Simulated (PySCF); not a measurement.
**Geometry relaxation of C2H3F3O**

System: C2H3F3O (2,2,2-trifluoroethanol), SMILES OCC(F)(F)F.
Method: PBE0-D3(BJ)/def2-SVP geometry optimisation, gas phase (PySCF 2.14.0).

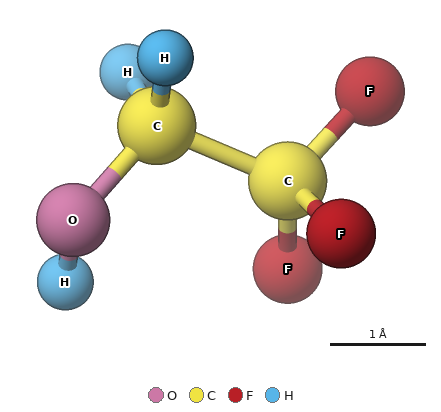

*The input geometry (ball-and-stick view, seen at a tilt).*

Bond lengths as drawn: C–C 1.52 Å, C–F 1.33 to 1.35 Å, C–H 1.09 to 1.10 Å, C–O 1.38 Å and H–O 0.97 Å.

Input file
```
{"job": {"xc": "PBE0", "basis": "def2-SVP", "d3": "d3bj", "grid": 1, "shake": 0.01, "kind": "geom"}, "charge": 0, "multiplicity": 1}
O     -1.562910    -0.289310     0.194720
C     -0.425670     0.477320     0.350690
C      0.797610    -0.279580    -0.142790
F      0.718310    -0.629020    -1.429120
F      1.918670     0.470830    -0.059880
F      1.047180    -1.393400     0.548260
H     -1.693470    -0.497730    -0.739420
H     -0.291220     0.681550     1.417080
H     -0.450700     1.442190    -0.173280
```

The first line tells a small driver script what to run in PySCF; the rest is the geometry in Å.

Launch command:
```bash
OMP_NUM_THREADS=1 python <driver script> task.json out
```

Output
```
step   0  E = -451.98221334  max force = 0.030502
step   1  E = -451.98145590  max force = 0.024705
step   2  E = -451.98364737  max force = 0.008008
step   3  E = -451.98403352  max force = 0.002697
step   4  E = -451.98407921  max force = 0.001003
step   5  E = -451.98410240  max force = 0.000499
step   6  E = -451.98412016  max force = 0.001136
step   7  E = -451.98412985  max force = 0.000858
step   8  E = -451.98413195  max force = 0.000266
optimisation converged
```

Trajectory as extended XYZ (Å, eV, eV/Å), 9 frames, from step=0 to step=8
```
9
Properties=species:S:1:pos:R:3:forces:R:3 step=0 energy=-12299.06248
O    -1.5629   -0.2893    0.1947   -0.4638  -0.1612  -0.0246
C    -0.4257    0.4773    0.3507    0.3672  -0.5295  -0.3634
C     0.7976   -0.2796   -0.1428    1.5685   0.1372   0.1430
F     0.7183   -0.6290   -1.4291   -0.6985  -0.0769  -0.1701
F     1.9187    0.4708   -0.0599   -0.5175   0.1557   0.2925
F     1.0472   -1.3934    0.5483   -0.4394   0.1301   0.0283
H    -1.6935   -0.4977   -0.7394    0.1055   0.1086   0.0922
H    -0.2912    0.6815    1.4171    0.0769   0.0045   0.1774
H    -0.4507    1.4422   -0.1733    0.0011   0.2315  -0.1752
9
Properties=species:S:1:pos:R:3:forces:R:3 step=1 energy=-12299.04187
O    -1.2929   -1.0113    0.2174    0.3158   0.2673  -0.5145
C    -0.4417    0.0421    0.5340   -0.1067   0.3792  -0.0885
C     0.8300    0.1498   -0.3036   -1.2704   0.1878   0.1616
F     0.4759    0.1258   -1.6005    0.2510  -0.0164  -0.1380
F     1.3643    1.3447   -0.0388    0.4995  -0.1290  -0.1389
F     1.7230   -0.7969   -0.1048    0.3075  -0.1180   0.0615
H    -1.5418   -0.8945   -0.7153    0.0478  -0.1537   0.3723
H    -0.1565   -0.0384    1.5904    0.0200  -0.0384   0.0764
H    -0.8983    1.0519    0.3797   -0.0645  -0.3787   0.2081
9
Properties=species:S:1:pos:R:3:forces:R:3 step=2 energy=-12299.10150
O    -1.2513   -1.0140    0.2010    0.0298  -0.0605  -0.0691
C    -0.4561    0.0676    0.5419    0.0887   0.1809  -0.1537
C     0.8031    0.1679   -0.3061    0.0625   0.2135  -0.1076
F     0.4883    0.1352   -1.6141   -0.1504   0.0663   0.0903
F     1.4363    1.3204   -0.0671   -0.1354   0.0667   0.0052
F     1.6760   -0.8030   -0.0994    0.0668  -0.4118   0.1808
H    -1.5097   -0.9146   -0.7234    0.0110  -0.0160   0.0386
H    -0.1617   -0.0334    1.5966    0.0564  -0.0079  -0.0247
H    -0.9630    1.0470    0.4291   -0.0293  -0.0312   0.0402
9
Properties=species:S:1:pos:R:3:forces:R:3 step=3 energy=-12299.11201
O    -1.2250   -1.0158    0.1908   -0.0718  -0.1015   0.0980
C    -0.4545    0.0816    0.5376    0.0484   0.0052   0.0358
C     0.7984    0.1732   -0.3054    0.0304   0.1387  -0.0212
F     0.4685    0.1459   -1.6090    0.0579   0.0106   0.0437
F     1.4455    1.3187   -0.0692   -0.0256  -0.1116  -0.0368
F     1.6420   -0.8298   -0.0836   -0.0132  -0.0020  -0.0350
H    -1.4856   -0.9250   -0.7317    0.0018   0.0285  -0.0581
H    -0.1479   -0.0261    1.5884   -0.0017   0.0027  -0.0016
H    -0.9794    1.0503    0.4405   -0.0262   0.0293  -0.0249
9
Properties=species:S:1:pos:R:3:forces:R:3 step=4 energy=-12299.11325
O    -1.2278   -1.0192    0.1967   -0.0117  -0.0135   0.0210
C    -0.4555    0.0814    0.5366    0.0257   0.0110   0.0312
C     0.7992    0.1751   -0.3062   -0.0002   0.0516  -0.0255
F     0.4751    0.1541   -1.6104    0.0026   0.0009   0.0056
F     1.4488    1.3161   -0.0662   -0.0047  -0.0483   0.0078
F     1.6393   -0.8319   -0.0883   -0.0027  -0.0120  -0.0097
H    -1.4865   -0.9291   -0.7274   -0.0010   0.0015  -0.0150
H    -0.1482   -0.0234    1.5874    0.0024   0.0133   0.0011
H    -0.9823    1.0500    0.4363   -0.0104  -0.0044  -0.0165
9
Properties=species:S:1:pos:R:3:forces:R:3 step=5 energy=-12299.11389
O    -1.2267   -1.0217    0.2014    0.0122   0.0257  -0.0072
C    -0.4560    0.0830    0.5363   -0.0039  -0.0025   0.0000
C     0.7984    0.1766   -0.3075   -0.0083  -0.0237   0.0079
F     0.4768    0.1642   -1.6118   -0.0150   0.0060  -0.0046
F     1.4535    1.3108   -0.0591    0.0171   0.0149   0.0064
F     1.6329   -0.8367   -0.0944   -0.0026  -0.0149  -0.0105
H    -1.4830   -0.9361   -0.7245    0.0011  -0.0063   0.0152
H    -0.1476   -0.0164    1.5872    0.0006   0.0129  -0.0006
H    -0.9864    1.0495    0.4308   -0.0012  -0.0120  -0.0067
9
Properties=species:S:1:pos:R:3:forces:R:3 step=6 energy=-12299.11437
O    -1.2239   -1.0241    0.2063    0.0226   0.0335  -0.0071
C    -0.4566    0.0851    0.5356   -0.0127  -0.0150  -0.0096
C     0.7978    0.1777   -0.3078   -0.0038  -0.0584   0.0157
F     0.4766    0.1771   -1.6120   -0.0217   0.0056  -0.0185
F     1.4602    1.3050   -0.0506    0.0253   0.0323   0.0071
F     1.6252   -0.8439   -0.1029   -0.0120   0.0041  -0.0065
H    -1.4780   -0.9455   -0.7208   -0.0012  -0.0055   0.0171
H    -0.1483   -0.0070    1.5871   -0.0017   0.0098   0.0030
H    -0.9910    1.0486    0.4236    0.0052  -0.0064  -0.0013
9
Properties=species:S:1:pos:R:3:forces:R:3 step=7 energy=-12299.11463
O    -1.2207   -1.0262    0.2103    0.0149   0.0188   0.0018
C    -0.4571    0.0866    0.5348   -0.0091  -0.0097  -0.0081
C     0.7973    0.1781   -0.3080    0.0046  -0.0441   0.0172
F     0.4753    0.1887   -1.6122   -0.0129   0.0024  -0.0102
F     1.4662    1.3001   -0.0427    0.0164   0.0208  -0.0040
F     1.6186   -0.8497   -0.1105   -0.0122   0.0080  -0.0089
H    -1.4741   -0.9538   -0.7173   -0.0038  -0.0012   0.0084
H    -0.1498    0.0014    1.5872   -0.0007   0.0049   0.0018
H    -0.9938    1.0479    0.4167    0.0028   0.0001   0.0020
9
Properties=species:S:1:pos:R:3:forces:R:3 step=8 energy=-12299.11469
O    -1.2193   -1.0270    0.2113    0.0058   0.0056   0.0084
C    -0.4572    0.0867    0.5343   -0.0007  -0.0008  -0.0001
C     0.7975    0.1779   -0.3077    0.0037  -0.0137   0.0040
F     0.4751    0.1921   -1.6120   -0.0082  -0.0007  -0.0051
F     1.4680    1.2990   -0.0402    0.0080   0.0022  -0.0063
F     1.6171   -0.8513   -0.1129   -0.0066   0.0029  -0.0051
H    -1.4743   -0.9561   -0.7159   -0.0030   0.0023   0.0024
H    -0.1506    0.0041    1.5872   -0.0009   0.0013   0.0011
H    -0.9943    1.0475    0.4144    0.0018   0.0008   0.0008
```

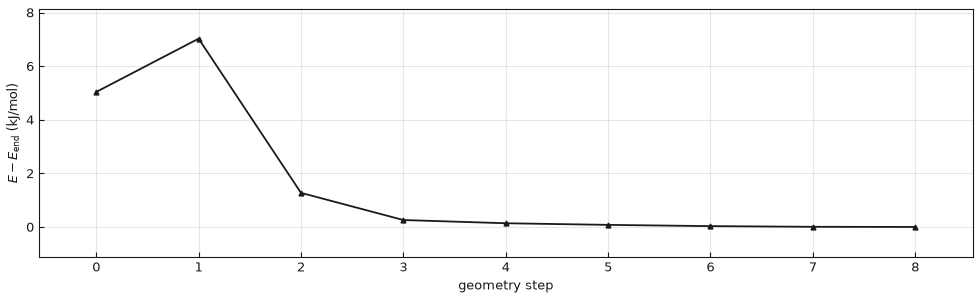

*Progress of the relaxation, step by step (steps are counted from 0).*

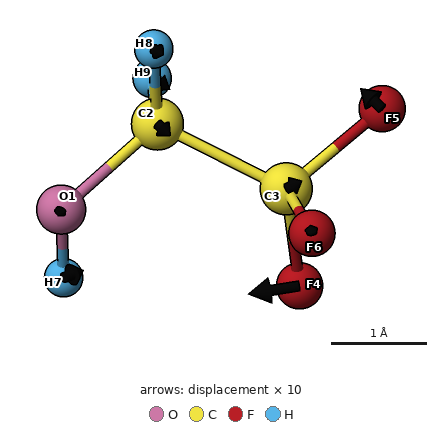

*The starting structure with the displacements as black arrows, magnified 10 times (ball-and-stick view, seen on its broad side). The two geometries are laid on each other by the best rigid fit.*

After 8 geometry steps the energy has fallen by 5.04 kJ/mol. Largest force component: 1.6 eV/Å at the start, 0.014 eV/Å at the end. F4 moves most after the best rigid fit: 0.056 Å. By element the largest moves are F 0.056 Å, H 0.029 Å, C 0.021 Å, O 0.009 Å. Distances before and after: C3–F5 1.352 → 1.333 Å, C2–H9 1.098 → 1.107 Å, C3–F4 1.335 → 1.344 Å, O1–C2 1.380 → 1.388 Å. Among the angles that change: C2–C3–F4 113.3° → 110.0°, F4–C3–F5 104.7° → 107.8°, F5–C3–F6 106.1° → 108.1°. (Atoms are counted from 1 in the order of the input.)

Summary

- outcome: converged
- total energy: −451.984132 hartree
- dipole moment: 1.57 D
- point group: C1
- hardware: 1 CPU thread, shared host
- wall time: 66 s
- peak memory: 0.42 GiB

Hardware: one thread of Intel Xeon at 2.5 GHz. The machine was shared with other jobs.
